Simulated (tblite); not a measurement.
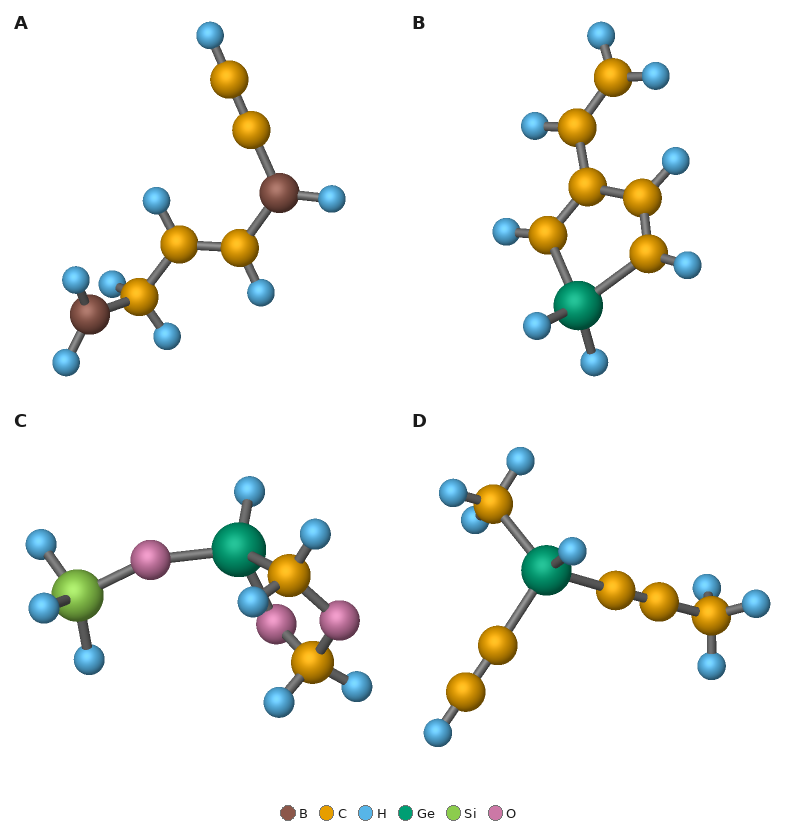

(Drawn from a calculation with tblite.)

```xyz
15
charge 0, multiplicity 1
C     2.7280   -0.1999    0.1692
C     1.7160    0.2018   -0.5926
C     0.3002    0.1165   -0.2782
C    -0.6516    0.5561   -1.1296
Ge   -2.4053    0.2679   -0.3475
C    -1.4998   -0.4945    1.1991
C    -0.1820   -0.4532    0.9877
H     3.7484   -0.0918   -0.1576
H     2.5928   -0.6487    1.1383
H     1.9313    0.6450   -1.5580
H    -0.4002    0.9900   -2.0831
H    -3.1994    1.5121   -0.0771
H    -3.2968   -0.6762   -1.0995
H    -1.9244   -0.8979    2.1031
H     0.5383   -0.8193    1.7039
```

Which panel shows the molecule in this file?

B. The file holds C6H8Ge, `C=CC1=[CH][GeH2][CH]=C1`.

Time and hardware: 4 timed runs behind this (inputs of 15 atoms) took 0.6 to 0.82 s of wall time each, on one thread of Arm Neoverse N1. The hosts were shared, so the times are rough.
